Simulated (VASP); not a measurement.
# Geometry relaxation of SnO (part 1 of 2)

The run: geometry relaxation of SnO (F-43m, 2 atoms in the cell). Method and program: DFT, plane waves, PAW, settings varied from a PBE run (VASP 6.6.1).

The structure was built on a prototype by a generator.

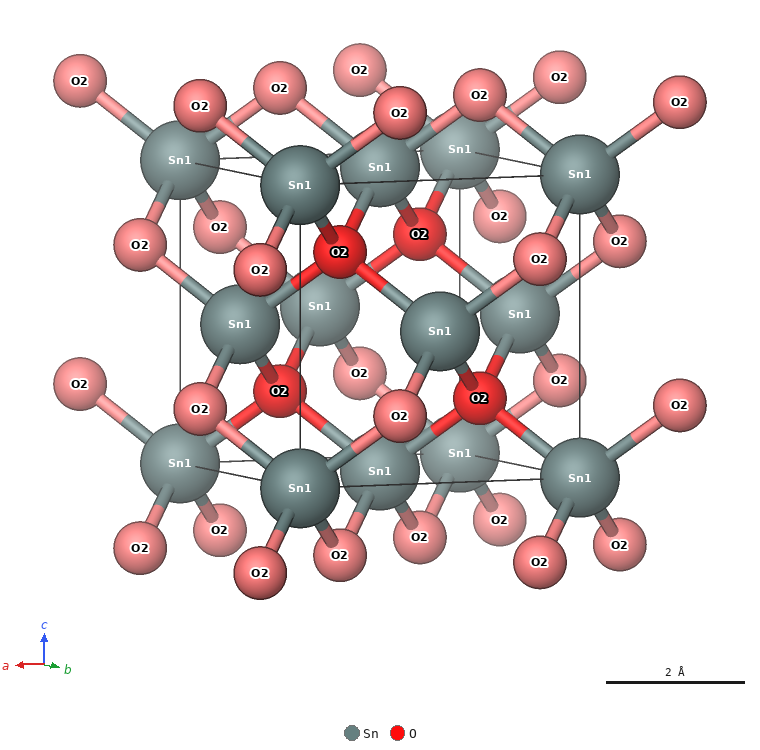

The input geometry (ball-and-stick view of the cell 4 times as large as that of the calculation, set on its symmetry axes, seen at an oblique angle; neighbours outside the cell are drawn fainter; atoms are numbered from 1 in the order of the input).

## Summary

```json
{"quantity": "outcome", "value": "converged"}
{"quantity": "space group (tolerance 0.01 Å)", "value": "F-43m (216)"}
{"quantity": "electrons treated", "value": "20"}
{"quantity": "free energy", "value": "−10.3473 eV"}
{"quantity": "Fermi energy", "value": "5.659 eV"}
{"quantity": "pressure", "value": "−3.02 GPa"}
{"quantity": "final volume", "value": "41.09 Å³"}
{"quantity": "largest force (length of the vector) at the end", "value": "under 0.001 eV/Å"}
{"quantity": "final cell", "value": "a = 3.873 Å, b = 3.873 Å, c = 3.873 Å, α = 60.00°, β = 60.00°, γ = 60.00°"}
{"quantity": "hardware", "value": "1 CPU thread, shared host"}
{"quantity": "wall time", "value": "97 s"}
{"quantity": "peak memory", "value": "0.17 GiB"}
```

## Notes

Settings chosen away from the usual ones: PSTRESS = -30. The volume changed by more than 5 % on the plane waves of the start, so the result carries a basis error; a second relaxation from the end is advised.

## INCAR
```
ENCUT = 600.000000
SIGMA = 0.020000
EDIFF = 1.00e-07
EDIFFG = -5.00e-03
GGA = PE
PREC = Accurate
IBRION = 2
ISIF = 3
ISMEAR = -1
NBANDS = 17
NELM = 120
NSW = 40
LASPH = .TRUE.
LCHARG = .FALSE.
LWAVE = .FALSE.
LREAL = .FALSE.
PSTRESS = -30
```

## KPOINTS
```
KPOINTS created by Atomic Simulation Environment
0
Gamma
10 10 10
0 0 0
```

## POSCAR
```
Sn O
 1.0000000000000000
     0.0000000000000000    2.2133299919999998    2.2133299919999998
     2.2133299919999998    0.0000000000000000    2.2133299919999998
     2.2133299919999998    2.2133299919999998    0.0000000000000000
 Sn  O
   1   1
Cartesian
  0.0000000000000000  0.0000000000000000  0.0000000000000000
  1.1066649959999999  1.1066649959999999  1.1066649959999999
```

Launched with:
```bash
mpirun -np 1 vasp_std
```

## OSZICAR
```
N       E                     dE             d eps       ncg     rms          rms(c)
DAV:   1     0.158203285445E+03    0.15820E+03   -0.11386E+04  1712   0.219E+03
DAV:   2     0.413766424142E+01   -0.15407E+03   -0.14663E+03  1751   0.438E+02
DAV:   3    -0.747362565701E+01   -0.11611E+02   -0.11538E+02  1841   0.104E+02
DAV:   4    -0.767164808068E+01   -0.19802E+00   -0.19794E+00  1969   0.136E+01
DAV:   5    -0.767566150007E+01   -0.40134E-02   -0.40132E-02  2085   0.189E+00    0.107E+01
DAV:   6    -0.568068995607E+01    0.19950E+01   -0.72984E+00  2413   0.423E+01    0.448E+00
DAV:   7    -0.568762050687E+01   -0.69306E-02   -0.47720E-01  1763   0.602E+00    0.213E+00
DAV:   8    -0.566986323687E+01    0.17757E-01   -0.40221E-02  2050   0.238E+00    0.456E-01
DAV:   9    -0.566675815713E+01    0.31051E-02   -0.87622E-03  2515   0.180E+00    0.606E-02
DAV:  10    -0.566678950234E+01   -0.31345E-04   -0.67011E-04  1796   0.239E-01    0.184E-02
DAV:  11    -0.566678928115E+01    0.22119E-06   -0.33407E-05  2515   0.820E-02    0.879E-03
DAV:  12    -0.566678931863E+01   -0.37482E-07   -0.47496E-06  2416   0.488E-02    0.335E-03
DAV:  13    -0.566678934270E+01   -0.24066E-07   -0.47308E-07  1797   0.631E-03
   1 F= -.60728390E+01 E0= -.60728390E+01  d E =-.607284E+01
       N       E                     dE             d eps       ncg     rms          rms(c)
DAV:   1    -0.203589533430E+03   -0.19792E+03   -0.77275E+03  2152   0.139E+03    0.956E+01
DAV:   2    -0.324271756034E+02    0.17116E+03   -0.50948E+02  1920   0.173E+02    0.292E+01
DAV:   3    -0.174759685999E+02    0.14951E+02   -0.13092E+02  2009   0.817E+01    0.234E+01
DAV:   4    -0.106967103081E+02    0.67793E+01   -0.61287E+01  2231   0.248E+01    0.102E+01
DAV:   5    -0.746066566311E+01    0.32360E+01   -0.44120E+00  1786   0.202E+01    0.286E+00
DAV:   6    -0.721185034679E+01    0.24882E+00   -0.35796E-01  1784   0.537E+00    0.106E+00
DAV:   7    -0.718513024286E+01    0.26720E-01   -0.19006E-01  1933   0.458E+00    0.345E-01
DAV:   8    -0.718841973458E+01   -0.32895E-02   -0.68504E-03  1673   0.705E-01    0.154E-01
DAV:   9    -0.719017711334E+01   -0.17574E-02   -0.30365E-03  1684   0.433E-01    0.499E-02
DAV:  10    -0.719017981168E+01   -0.26983E-05   -0.71453E-05  1978   0.654E-02    0.256E-02
DAV:  11    -0.719016801470E+01    0.11797E-04   -0.11554E-04  1723   0.115E-01    0.118E-02
DAV:  12    -0.719016590005E+01    0.21146E-05   -0.72500E-06  1841   0.184E-02    0.226E-03
DAV:  13    -0.719016614951E+01   -0.24947E-06   -0.41359E-07  1703   0.563E-03    0.773E-04
DAV:  14    -0.719016597145E+01    0.17806E-06   -0.39547E-08  1346   0.189E-03    0.247E-04
DAV:  15    -0.719016590315E+01    0.68297E-07   -0.79425E-09   911   0.988E-04
   2 F= -.84786157E+01 E0= -.84786157E+01  d E =-.240578E+01
       N       E                     dE             d eps       ncg     rms          rms(c)
DAV:   1    -0.764046703605E+02   -0.69215E+02   -0.84226E+02  2011   0.254E+02    0.566E+01
DAV:   2    -0.158185158440E+02    0.60586E+02   -0.24935E+02  2047   0.319E+02    0.149E+01
DAV:   3    -0.114095908318E+02    0.44089E+01   -0.20492E+01  2402   0.525E+01    0.801E+00
DAV:   4    -0.104649363079E+02    0.94465E+00   -0.19151E+00  2089   0.202E+01    0.321E+00
DAV:   5    -0.103415768350E+02    0.12336E+00   -0.45770E-01  2374   0.819E+00    0.663E-01
DAV:   6    -0.103436881616E+02   -0.21113E-02   -0.69474E-02  2038   0.378E+00    0.324E-01
DAV:   7    -0.103442501113E+02   -0.56195E-03   -0.17922E-02  2436   0.132E+00    0.208E-01
DAV:   8    -0.103435124173E+02    0.73769E-03   -0.34127E-03  1770   0.389E-01    0.441E-02
DAV:   9    -0.103435142508E+02   -0.18335E-05   -0.53253E-04  2021   0.358E-01    0.165E-02
DAV:  10    -0.103435114842E+02    0.27666E-05   -0.26559E-05  2284   0.623E-02    0.126E-02
DAV:  11    -0.103435078400E+02    0.36441E-05   -0.25083E-05  1902   0.882E-02    0.185E-03
DAV:  12    -0.103435081903E+02   -0.35026E-06   -0.12082E-06  1684   0.896E-03    0.221E-03
DAV:  13    -0.103435079999E+02    0.19043E-06   -0.26576E-07  1085   0.621E-03    0.543E-04
DAV:  14    -0.103435079508E+02    0.49097E-07   -0.28059E-08   890   0.215E-03
   3 F= -.11116536E+02 E0= -.11116210E+02  d E =-.504370E+01
       N       E                     dE             d eps       ncg     rms          rms(c)
DAV:   1    -0.103824913226E+02   -0.38983E-01   -0.53512E-01  2023   0.109E+01    0.115E+00
DAV:   2    -0.103603748582E+02    0.22116E-01   -0.15802E-01  1793   0.312E+00    0.538E-01
DAV:   3    -0.103538865474E+02    0.64883E-02   -0.29404E-02  2454   0.174E+00    0.242E-01
DAV:   4    -0.103522917357E+02    0.15948E-02   -0.50083E-03  1982   0.111E+00    0.347E-02
DAV:   5    -0.103522469668E+02    0.44769E-04   -0.28504E-04  1874   0.183E-01    0.154E-02
DAV:   6    -0.103522305032E+02    0.16464E-04   -0.28804E-05  1947   0.524E-02    0.637E-03
DAV:   7    -0.103522336233E+02   -0.31200E-05   -0.33325E-06  2205   0.204E-02    0.381E-03
DAV:   8    -0.103522318047E+02    0.18186E-05   -0.61897E-07  2095   0.602E-03    0.671E-04
DAV:   9    -0.103522317391E+02    0.65634E-07   -0.57279E-08  1216   0.207E-03
   4 F= -.11116336E+02 E0= -.11116062E+02  d E =-.504350E+01
       N       E                     dE             d eps       ncg     rms          rms(c)
DAV:   1    -0.103521989332E+02    0.32871E-04   -0.10470E-05  2023   0.498E-02    0.515E-03
DAV:   2    -0.103521985339E+02    0.39928E-06   -0.30823E-06  1789   0.139E-02    0.247E-03
DAV:   3    -0.103521984306E+02    0.10333E-06   -0.59657E-07  1391   0.761E-03    0.105E-03
DAV:   4    -0.103521983503E+02    0.80279E-07   -0.10908E-07   855   0.507E-03
   5 F= -.11116342E+02 E0= -.11116068E+02  d E =-.648441E-05
       N       E                     dE             d eps       ncg     rms          rms(c)
DAV:   1    -0.103521033645E+02    0.95066E-04   -0.96014E-05  2030   0.151E-01    0.156E-02
DAV:   2    -0.103520995497E+02    0.38148E-05   -0.28386E-05  1779   0.421E-02    0.748E-03
DAV:   3    -0.103520983991E+02    0.11506E-05   -0.57642E-06  2373   0.229E-02    0.324E-03
DAV:   4    -0.103520979688E+02    0.43028E-06   -0.89119E-07  1835   0.151E-02    0.514E-04
DAV:   5    -0.103520978626E+02    0.10617E-06   -0.46757E-08   875   0.248E-03    0.246E-04
DAV:   6    -0.103520977587E+02    0.10396E-06   -0.91673E-09   799   0.101E-03    0.103E-04
DAV:   7    -0.103520977094E+02    0.49261E-07   -0.77317E-09   799   0.151E-03
   6 F= -.11116361E+02 E0= -.11116087E+02  d E =-.254712E-04
       N       E                     dE             d eps       ncg     rms          rms(c)
DAV:   1    -0.103520973803E+02    0.37839E-06   -0.93251E-10   799   0.459E-04    0.438E-05
DAV:   2    -0.103520973814E+02   -0.11682E-08   -0.57050E-10   799   0.197E-04
   7 F= -.11116361E+02 E0= -.11116087E+02  d E =-.915814E-07
       N       E                     dE             d eps       ncg     rms          rms(c)
DAV:   1    -0.103520963232E+02    0.10571E-05   -0.10537E-08   799   0.155E-03    0.163E-04
DAV:   2    -0.103520963245E+02   -0.13260E-08   -0.27714E-09   799   0.457E-04
   8 F= -.11116361E+02 E0= -.11116087E+02  d E =-.293241E-06
       N       E                     dE             d eps       ncg     rms          rms(c)
DAV:   1    -0.103520942087E+02    0.21145E-05   -0.41656E-08   799   0.302E-03    0.338E-04
DAV:   2    -0.103520942093E+02   -0.58844E-09   -0.11400E-08   799   0.960E-04
   9 F= -.11116362E+02 E0= -.11116087E+02  d E =-.695282E-06
       N       E                     dE             d eps       ncg     rms          rms(c)
DAV:   1    -0.103520899826E+02    0.42261E-05   -0.16633E-07   799   0.602E-03    0.683E-04
DAV:   2    -0.103520899789E+02    0.36425E-08   -0.46230E-08   799   0.194E-03
  10 F= -.11116363E+02 E0= -.11116088E+02  d E =-.149944E-05
       N       E                     dE             d eps       ncg     rms          rms(c)
DAV:   1    -0.103520815479E+02    0.84347E-05   -0.69677E-07  1583   0.120E-02    0.145E-03
DAV:   2    -0.103520815178E+02    0.30042E-07   -0.21704E-07   871   0.391E-03
  11 F= -.11116364E+02 E0= -.11116090E+02  d E =-.310744E-05
       N       E                     dE             d eps       ncg     rms          rms(c)
DAV:   1    -0.103520647383E+02    0.16810E-04   -0.28402E-06  1903   0.241E-02    0.289E-03
DAV:   2    -0.103520646071E+02    0.13118E-06   -0.89269E-07  1569   0.777E-03    0.135E-03
DAV:   3    -0.103520645787E+02    0.28416E-07   -0.16400E-07   804   0.426E-03
  12 F= -.11116367E+02 E0= -.11116093E+02  d E =-.630678E-05
       N       E                     dE             d eps       ncg     rms          rms(c)
DAV:   1    -0.103520311997E+02    0.33407E-04   -0.10307E-05  2037   0.486E-02    0.538E-03
DAV:   2    -0.103520307683E+02    0.43146E-06   -0.34480E-06  1729   0.143E-02    0.261E-03
DAV:   3    -0.103520306482E+02    0.12004E-06   -0.66981E-07  1447   0.783E-03    0.108E-03
DAV:   4    -0.103520305599E+02    0.88381E-07   -0.11492E-07   864   0.522E-03
  13 F= -.11116374E+02 E0= -.11116099E+02  d E =-.125659E-04
       N       E                     dE             d eps       ncg     rms          rms(c)
DAV:   1    -0.103519649134E+02    0.65735E-04   -0.43512E-05  2031   0.102E-01    0.105E-02
DAV:   2    -0.103519632026E+02    0.17108E-05   -0.12887E-05  1770   0.283E-02    0.504E-03
DAV:   3    -0.103519627016E+02    0.50098E-06   -0.26236E-06  2289   0.154E-02    0.219E-03
DAV:   4    -0.103519624716E+02    0.23005E-06   -0.40246E-07  1497   0.102E-02    0.354E-04
DAV:   5    -0.103519624020E+02    0.69577E-07   -0.25178E-08   842   0.176E-03
  14 F= -.11116386E+02 E0= -.11116111E+02  d E =-.249681E-04
       N       E                     dE             d eps       ncg     rms          rms(c)
DAV:   1    -0.103518354041E+02    0.12707E-03   -0.17408E-04  2035   0.202E-01    0.209E-02
DAV:   2    -0.103518284814E+02    0.69227E-05   -0.51529E-05  1777   0.568E-02    0.101E-02
DAV:   3    -0.103518263513E+02    0.21301E-05   -0.10454E-05  2422   0.309E-02    0.433E-03
DAV:   4    -0.103518256559E+02    0.69535E-06   -0.16115E-06  1877   0.203E-02    0.686E-04
DAV:   5    -0.103518255085E+02    0.14738E-06   -0.83541E-08   964   0.331E-03    0.326E-04
DAV:   6    -0.103518253715E+02    0.13703E-06   -0.15705E-08   799   0.132E-03    0.135E-04
DAV:   7    -0.103518253034E+02    0.68053E-07   -0.14005E-08   799   0.203E-03
  15 F= -.11116410E+02 E0= -.11116134E+02  d E =-.490068E-04
       N       E                     dE             d eps       ncg     rms          rms(c)
DAV:   1    -0.103515889022E+02    0.23647E-03   -0.69437E-04  2032   0.404E-01    0.419E-02
DAV:   2    -0.103515608224E+02    0.28080E-04   -0.20675E-04  1777   0.114E-01    0.202E-02
DAV:   3    -0.103515519350E+02    0.88875E-05   -0.42052E-05  2437   0.618E-02    0.870E-03
DAV:   4    -0.103515494994E+02    0.24356E-05   -0.64687E-06  1987   0.406E-02    0.137E-03
DAV:   5    -0.103515491755E+02    0.32389E-06   -0.37937E-07  1726   0.657E-03    0.612E-04
DAV:   6    -0.103515488858E+02    0.28970E-06   -0.36612E-08   818   0.200E-03    0.214E-04
DAV:   7    -0.103515487786E+02    0.10723E-06   -0.85540E-09   799   0.991E-04    0.147E-04
DAV:   8    -0.103515488034E+02   -0.24818E-07   -0.29046E-09   799   0.902E-04
  16 F= -.11116456E+02 E0= -.11116178E+02  d E =-.948492E-04
       N       E                     dE             d eps       ncg     rms          rms(c)
DAV:   1    -0.103511456780E+02    0.40310E-03   -0.27883E-03  2032   0.811E-01    0.839E-02
DAV:   2    -0.103510329414E+02    0.11274E-03   -0.83237E-04  1778   0.228E-01    0.407E-02
DAV:   3    -0.103509962871E+02    0.36654E-04   -0.17045E-04  2422   0.124E-01    0.174E-02
DAV:   4    -0.103509871631E+02    0.91240E-05   -0.25977E-05  1990   0.814E-02    0.278E-03
DAV:   5    -0.103509863814E+02    0.78168E-06   -0.15172E-06  1807   0.131E-02    0.124E-03
DAV:   6    -0.103509857207E+02    0.66073E-06   -0.15549E-07  1446   0.401E-03    0.445E-04
DAV:   7    -0.103509855023E+02    0.21837E-06   -0.25050E-08   809   0.169E-03    0.253E-04
DAV:   8    -0.103509855517E+02   -0.49344E-07   -0.76789E-09   799   0.134E-03
  17 F= -.11116538E+02 E0= -.11116257E+02  d E =-.176554E-03
       N       E                     dE             d eps       ncg     rms          rms(c)
DAV:   1    -0.103504593141E+02    0.52619E-03   -0.11152E-02  2031   0.162E+00    0.168E-01
DAV:   2    -0.103500098828E+02    0.44943E-03   -0.33737E-03  1777   0.457E-01    0.827E-02
DAV:   3    -0.103498580244E+02    0.15186E-03   -0.70082E-04  2389   0.247E-01    0.349E-02
DAV:   4    -0.103498226922E+02    0.35332E-04   -0.10484E-04  1982   0.163E-01    0.569E-03
DAV:   5    -0.103498205953E+02    0.20969E-05   -0.60869E-06  1800   0.262E-02    0.254E-03
DAV:   6    -0.103498189252E+02    0.16701E-05   -0.66523E-07  1901   0.816E-03    0.919E-04
DAV:   7    -0.103498184677E+02    0.45747E-06   -0.68643E-08  1233   0.293E-03    0.419E-04
DAV:   8    -0.103498185712E+02   -0.10349E-06   -0.17829E-08   802   0.138E-03    0.896E-05
DAV:   9    -0.103498185950E+02   -0.23830E-07   -0.35602E-09   799   0.533E-04
  18 F= -.11116662E+02 E0= -.11116374E+02  d E =-.300598E-03
       N       E                     dE             d eps       ncg     rms          rms(c)
DAV:   1    -0.103498956793E+02   -0.77108E-04   -0.44614E-02  2031   0.325E+00    0.339E-01
DAV:   2    -0.103481193489E+02    0.17763E-02   -0.13875E-02  1778   0.919E-01    0.171E-01
DAV:   3    -0.103474753250E+02    0.64402E-03   -0.29697E-03  2391   0.494E-01    0.701E-02
DAV:   4    -0.103473354218E+02    0.13990E-03   -0.42562E-04  1976   0.330E-01    0.119E-02
DAV:   5    -0.103473290091E+02    0.64126E-05   -0.24721E-05  1798   0.525E-02    0.530E-03
DAV:   6    -0.103473242020E+02    0.48071E-05   -0.27448E-06  1892   0.167E-02    0.188E-03
DAV:   7    -0.103473232209E+02    0.98117E-06   -0.39286E-07  2019   0.588E-03    0.933E-04
DAV:   8    -0.103473233982E+02   -0.17730E-06   -0.28917E-08   815   0.117E-03    0.146E-04
DAV:   9    -0.103473234311E+02   -0.32906E-07   -0.74076E-09   802   0.713E-04
  19 F= -.11116753E+02 E0= -.11116449E+02  d E =-.391788E-03
```

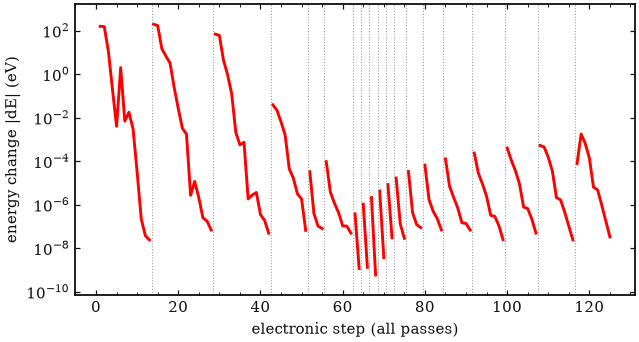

Convergence of the self-consistent field: energy change |dE| against the electronic step. Each stretch between dotted lines is the SCF of one geometry step of a relaxation. The 19 ionic steps take 2 to 15 electronic steps each. The density is held fixed in the first few steps, and dE rises again when its update begins.

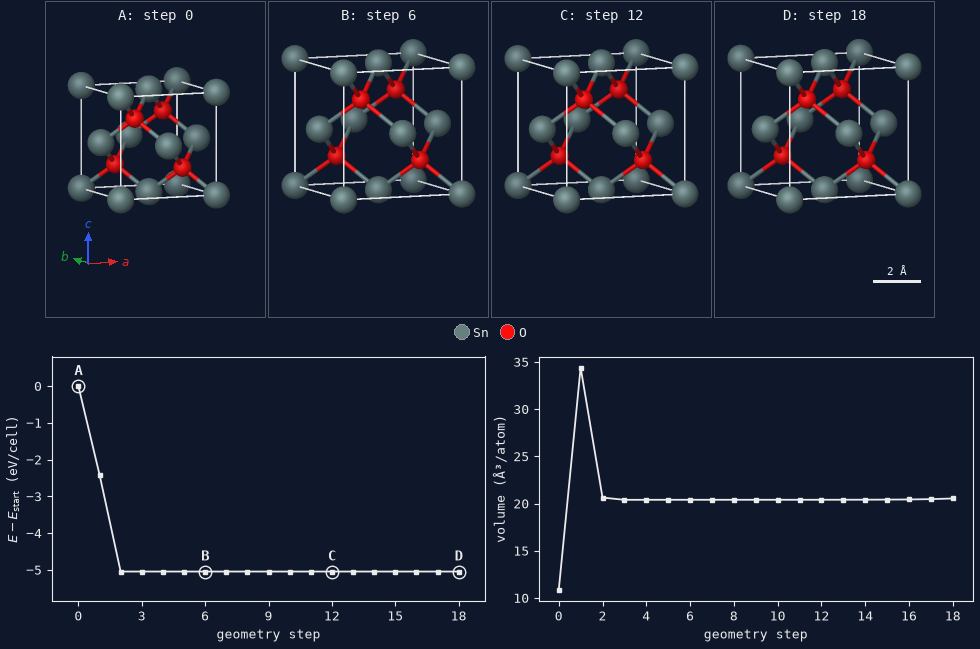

Frames of the relaxation (ball-and-stick view of the cell 4 times as large as that of the calculation, set on its symmetry axes, seen slightly off an axis) above the curves, on which the letters mark them (steps are counted from 0).

Hardware used: one MPI rank of Intel Xeon 6975P-C. The machine was shared with other jobs.
